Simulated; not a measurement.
GaN (honeycomb monolayer), computed twice by G0W0.

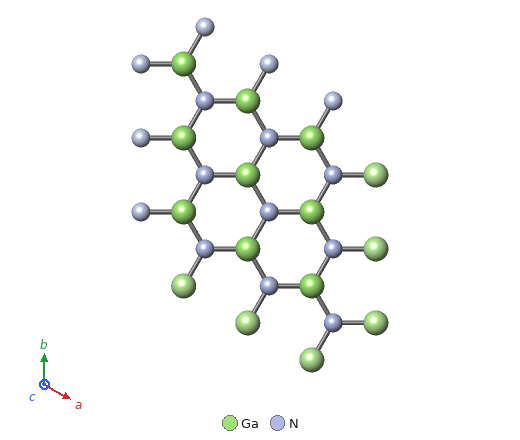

The structure (gallium green, nitrogen light blue). 3×3×1 cells are drawn. Some periodic images of atoms are drawn too.

The cell holds 2 atoms: 1 Ga and 1 N. Its edges and angles: a = 3.179 Å, b = 3.179 Å, c = 23.200 Å, α = 90.0°, β = 90.0°, γ = 120.0°. Vacuum lies along c.

```xyz
2
Lattice="3.1788 0.0000 0.0000 -1.5894 2.7529 0.0000 0.0000 0.0000 23.2000" Properties=species:S:1:pos:R:3
Ga    0.0000    1.8353   11.6000
N     1.5894    0.9176   11.6000
```

The structure was relaxed with PBEsol-D3(BJ). The runs that relaxed it are not among those shown.

The first (start PBEsol, 6×6×1 mesh, 299 empty bands, screening to 75 eV, PAW set soft_1 files; 8 threads of Arm Neoverse V1, shared host) gave, on its mesh: starting gap 2.35 eV, G0W0 gap 4.41 eV, mean of 1 + 4πα/V (set by the cell height) 1.56, 35 s.

Question: The second changes empty bands from 299 to 121 and screening cutoff (eV) from 75.0 to 41. What does it give?

It gave: starting gap 2.35 eV, G0W0 gap 4.27 eV, mean of 1 + 4πα/V (set by the cell height) 1.57, 8 s. The G0W0 gap moves by −0.14 eV, +0.00 eV from the start and −0.14 eV from the correction. Σc changes by +0.18 eV at the valence top and +0.05 eV at the conduction bottom, and Σx − Vxc between them by +0.00 eV.

Limits: not at the basis limit; coarse mesh for a sheet; no spin-orbit coupling.

[Paths, hosts, dates, memory and timing lines, banners, echoed tables and standing remarks are left out of the program output.]

[Logs are printed without paths, hosts, clocks, repeated set-up lines and the standing remarks that a program may print on its own settings, such as how far it seeks lower states.]

[Runs of the session that timed out or met a known fault of the program may be left out.]

[Cells called generated may have been cut or substituted from an entry of the Crystallography Open Database or the Materials Project.]

[Hosts, paths, dates, database ids (printed as entryN), source tags and the programs' standing remarks are cut or masked in the printed files.]
